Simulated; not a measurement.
# Density of states of glassy 84SiO₂-16BaO (mol %)

Glassy 84SiO₂-16BaO (mol %). The cell has 71 atoms. It was melted and quenched with a classical force field, then relaxed with the functional used here. An LDA calculation by the program (a plane-wave cutoff of 420 eV and the Γ point alone). The curves show what each element contributes.

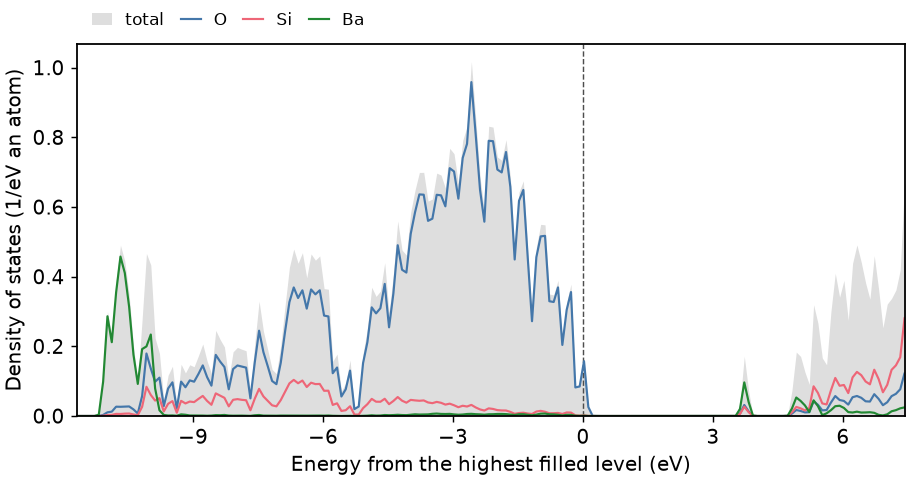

Filled and empty levels are 3.7 eV apart. Only the Γ point was run; other k-points may narrow this a little. The uppermost 1.5 eV of filled states are almost all O p. The coloured curves come from projections on atomic orbitals, which miss part of the empty states. The lone peak at 3.7 eV is a single level: the Γ point catches only the bottom of that band, and more k-points would fill the empty stretch above it. Gaps from LDA are as a rule too small. This cell is one sample of the disorder; single levels at the edges of the gap, and with them its width, differ from sample to sample.

Cost of the run (SCF and DOS, LDA, Ba4Si21O46, 71 atoms, k-mesh 1×1×1, cutoff 420 eV): 15 s of wall time on 4 threads of Arm Neoverse V1, shared host.
